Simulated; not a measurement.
# Layer-resolved density of states of Si/Nb(110)

The density of states of Si/Nb(110), projected onto the atoms of each layer (PBE, 6 × 6 k-points in the plane). Symbols along the top name the layers, the dashed line is the Fermi level. The brightest or darkest 1 % of values share one colour.

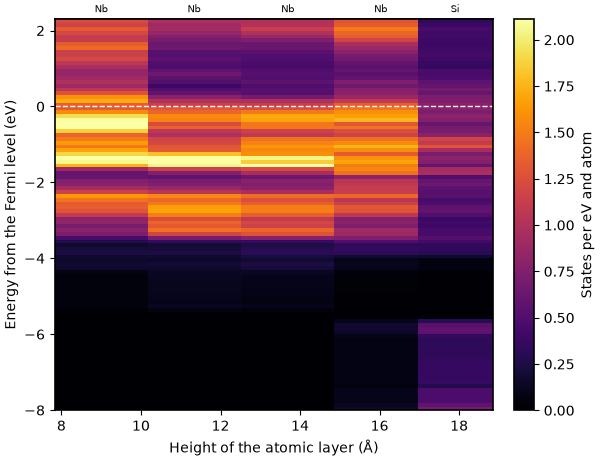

Within 1 eV of the Fermi level the Nb layer at 9.0 Å has the most states, 1.49 per eV and atom, and the Si layer at 17.9 Å the fewest, 0.71. There is one Si atom to 15.4 Å² of surface. Si sits on the upper face alone, in hollows; whether it would rather sit elsewhere isn't told here. The lower face is bare. Only some of the empty bands were computed, so the map stops below the last of them and may lack states near its top.

Cost of the run (relaxation of atoms and DOS, PBE, Nb8Si, 18 atoms, k-mesh 6×6×1, cutoff 420 eV): 8.5 min of wall time on 4 threads of Arm Neoverse V1, shared host.
